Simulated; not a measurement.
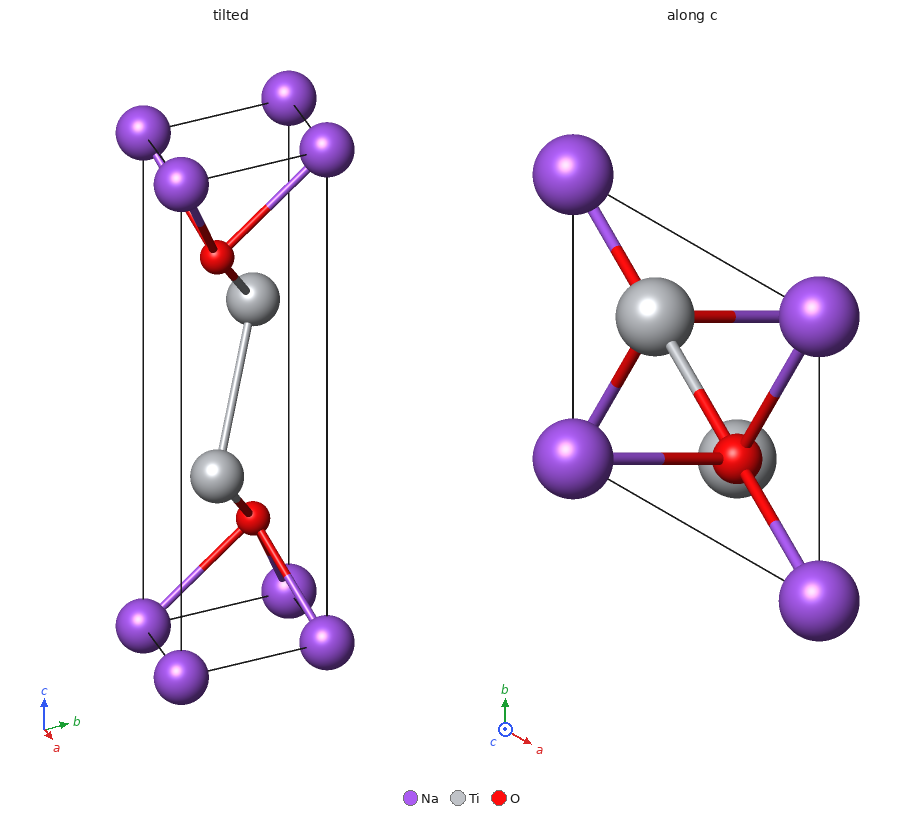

The figure gives a ball-and-stick picture of the atoms, viewed slightly off an axis and along the c axis. One conventional unit cell is outlined, and atoms on its boundary appear in each equivalent place.

NaTi2O2, CaAl₂Si₂ type, space group P-3m1 (No. 164), a = 2.992 Å, b = 2.992 Å, c = 7.898 Å, α = 90.00°, β = 90.00°, γ = 120.00°. Origin of the cell: a structure type filled with these elements by a generator (whether the compound takes this form wasn't checked). Earlier steps of the study, as a rule a relaxation of our own, may have changed the cell and positions, so they can lie some per cent off the listed ones. It was the input of a calculation with the program.

This one geometry was computed with an electronic-structure code (DFT, plane waves, PAW) at three levels of theory: r2SCAN, PBE+U (U_eff = 4.00 eV on Ti d) and PBE.

Q: Which level gives the highest pressure at this volume, and what does that say about its equilibrium volume?

A: Highest: PBE+U (U_eff = 4.00 eV on Ti d) (3.3 GPa), which points to the largest equilibrium volume. Lowest, with the smallest volume: r2SCAN (-3.2 GPa). Levels within 0.5 GPa of each other can't be told apart.

Q: How does the band gap change with the level of theory?

A: All levels give a metal.

Q: Collect the results in a table.

A:
| level | cutoff (eV) | k-mesh of the run's cell | gap (eV) | pressure (GPa) |
| --- | --- | --- | --- | --- |
| r2SCAN | 500 | 12×12×6 | metal | -3.2 |
| PBE+U (U_eff = 4.00 eV on Ti d) | 420 | 12×12×6 | metal | 3.3 |
| PBE | 420 | 12×12×6 | metal | 0.0 |

Gaps are taken on the k-mesh, the band path or extra points of each run.

Wall time of the runs with 5 atoms in the input: PBE+U single point, 49 s; PBE single point, 56 s; r2SCAN single point, 63 s. They ran on one thread of Intel Xeon 6975P-C (Granite Rapids). Launch command: `dft run input.yaml --threads 1 --pin off --max-ram 2560MiB --backend cpu --events-out ev --progress --plain --runs-dir out`. This isn't a like-for-like benchmark. The hosts were shared with other jobs. The program was a development build.
